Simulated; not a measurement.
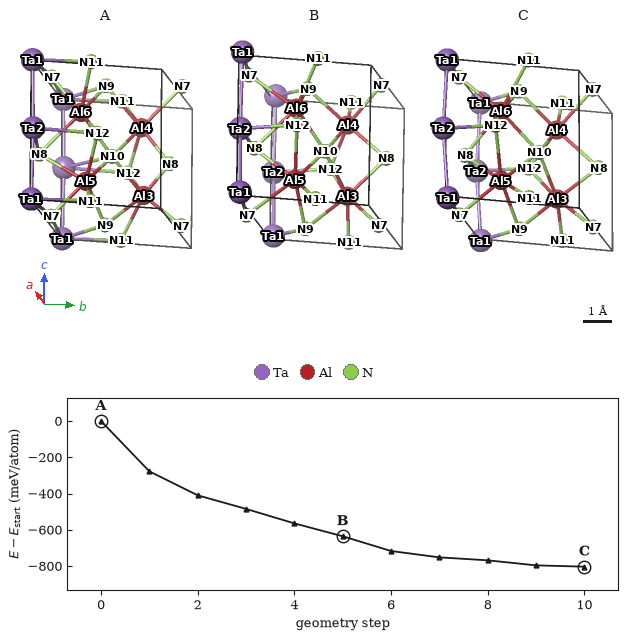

Frames of a relaxation of solid TaAl$_{2}$N$_{3}$ (a generated structure, set up in P1) (coarse preliminary run), marked on the history of the run. Style: ball-and-stick. Shown: the cell of the calculation, from a free direction.

Computed with an electronic-structure code, DFT PBE, scalar-relativistic, plane waves, PAW.

Input
```yaml
crystal:
  lattice:
    - [5.0349959773, 0.0995182976, -0.0860335066]
    - [-2.4313126148, 4.3457313232, 0.0605654991]
    - [-0.0942584422, 0.0222007724, 5.4352111642]
  atoms:
    - { symbol: Ta, position: [-0.0013845431, 0.0094728469, 0.0021351046] }
    - { symbol: Ta, position: [-0.0078698277, 0.017032028, 0.5143718513] }
    - { symbol: Al, position: [0.3182064676, 0.7061953636, 0.2683442392] }
    - { symbol: Al, position: [0.3642934405, 0.6969262053, 0.7416066425] }
    - { symbol: Al, position: [0.6775741442, 0.3507915972, 0.2442886919] }
    - { symbol: Al, position: [0.6368777515, 0.2986295251, 0.7469824401] }
    - { symbol: "N", position: [0.5424095235, 0.0485557113, 0.0118751431] }
    - { symbol: "N", position: [0.5028356492, -0.0523596869, 0.4604479358] }
    - { symbol: "N", position: [0.4527130183, 0.4442747647, 0.0007647564] }
    - { symbol: "N", position: [0.5105406607, 0.5083370535, 0.4813836902] }
    - { symbol: "N", position: [-0.0176516747, 0.4554473679, 0.0243998209] }
    - { symbol: "N", position: [0.0214553899, 0.5166972235, 0.5033996841] }
basis:
  ecutwfc: 420
kpoints:
  mp_grid: { grid: [6, 6, 4] }
hamiltonian:
  xc: pbe
scf:
  occupations: { method: gaussian, width: 0.2 }
  lower_state_search: "off"
output:
  forces: true
  stress: true
  eigenvalues: true
relax:
  adjacent_minimum: "off"
  f_tol: 0.025
  max_steps: 60
  cell: { stress_tol: 0.25 }
```

Run as
```bash
dft run input.yaml --threads 1 --pin off --max-ram 2560MiB --backend cpu --events-out ev --progress --plain --runs-dir out
```

Describe the path.

Answer. The run was cut off at its time limit before the relaxation converged, so the last structure is only a point on the way. N11 moves most relative to the cell: 0.84 Å roughly along +b. By element the largest moves are N 0.84 Å, Al 0.29 Å, Ta 0.24 Å. The volume changes by +4.9 %, with a 5.037 → 5.268 Å (+4.6 %), b 4.980 → 5.126 Å (+2.9 %), c 5.436 → 5.361 Å (−1.4 %), α 88.6° → 90.1°, β 92.0° → 90.8°, γ 118.1° → 119.5°. Among the contacts that change: Ta2–N8 2.331 → 3.236 Å, Ta1–N11 2.267 → 3.139 Å, Ta2–N8 (another image) 2.778 → 2.033 Å, Ta1–N11 (another image) 2.721 → 2.023 Å. Bonds break: Ta1–N11 (2.27 → 3.14 Å), Ta2–N8 (2.33 → 3.24 Å). Among the angles between lasting bonds that change: N8–Al3–N11 160.2° → 100.6°, N10–Al3–N11 120.3° → 163.1°, N10–Al5–N11 144.3° → 102.0°. The space group stays P1 (No. 1). The energy falls by 803 meV per atom in 10 geometry steps. Largest force component: 12 eV/Å at the start, 0.31 eV/Å at the end. The pressure goes from 14.37 to 0.31 GPa. The run took 9.8 min on 1 thread of Arm Neoverse V2, on a shared host, peak memory 0.57 GiB. From step 0 to 5: N11 moves most (0.67 Å), volume +8.7 %, energy −635 meV per atom. From step 5 to 10: Ta2 moves most (0.70 Å), volume −3.6 %, energy −168 meV per atom.

```
step  E − E(0), meV/atom  largest force component, eV/Å  pressure, GPa  volume, Å³/atom
   0                0.00                        12.4719          14.37           10.017
   1             -277.36                         5.9005           6.41           10.074
   2             -409.56                         3.4105           5.57           10.327
   3             -484.51                         1.2768           6.45           10.520
   4             -564.35                         1.6985          -0.29           10.848
   5             -635.37                         1.2080          -1.68           10.891
   6             -716.81                         0.9797           1.30           10.571
   7             -751.80                         1.3124           1.99           10.352
   8             -768.14                         0.8353           5.63           10.275
   9             -795.89                         0.2303           1.91           10.389
  10             -803.14                         0.3139           0.31           10.503
```
